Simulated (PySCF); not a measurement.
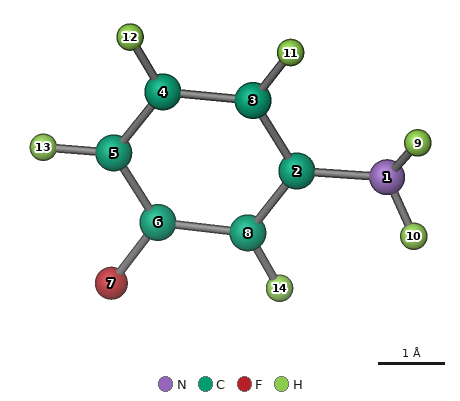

This is the input geometry for a relaxation of C₆H₆FN. The picture is a ball-and-stick view, seen at a tilt.

The start comes from GFN2-xTB.

Theory: PySCF 2.14.0, density-fitted response routines, PBE0-D3(BJ)/def2-SVP geometry optimisation, gas phase.

```xyz
14

N     2.2925   -0.1892   -0.0756
C     0.9242   -0.0650   -0.0196
C     0.3113    1.1762   -0.2104
C    -1.0643    1.2867   -0.2241
C    -1.8696    0.1734   -0.0464
C    -1.2505   -1.0477    0.1452
F    -2.0145   -2.1487    0.3296
C     0.1208   -1.1912    0.1632
H     2.8331    0.6491    0.0578
H     2.6922   -1.0252    0.3172
H     0.9289    2.0513   -0.3501
H    -1.5205    2.2537   -0.3716
H    -2.9448    0.2409   -0.0534
H     0.5606   -2.1647    0.3159
```

> Predict the outcome.

Over 4 geometry steps the energy falls by 3.48 kJ/mol. The largest force component goes from 0.77 to 0.018 eV/Å. The largest move after the best rigid fit is that of H13, 0.034 Å. By element the largest moves are H 0.034 Å, C 0.019 Å, N 0.014 Å, F 0.012 Å. Among the contacts that change: C6–F7 1.353 → 1.334 Å, C3–H11 1.080 → 1.093 Å, C2–C3 1.397 → 1.408 Å, C3–C4 1.380 → 1.390 Å.

Final geometry:

```xyz
14

N     2.3058   -0.1935   -0.0755
C     0.9359   -0.0673   -0.0338
C     0.3163    1.1825   -0.2223
C    -1.0697    1.2890   -0.2237
C    -1.8846    0.1728   -0.0388
C    -1.2578   -1.0533    0.1470
F    -2.0036   -2.1440    0.3296
C     0.1213   -1.1961    0.1536
H     2.8477    0.6455    0.0780
H     2.7052   -1.0225    0.3422
H     0.9344    2.0709   -0.3723
H    -1.5290    2.2695   -0.3712
H    -2.9730    0.2352   -0.0353
H     0.5505   -2.1892    0.3006
```

Cost: the PBE0-D3(BJ)/def2-SVP geometry optimisation behind this (14 atoms in its input) took 34 s on one thread (processor not recorded).
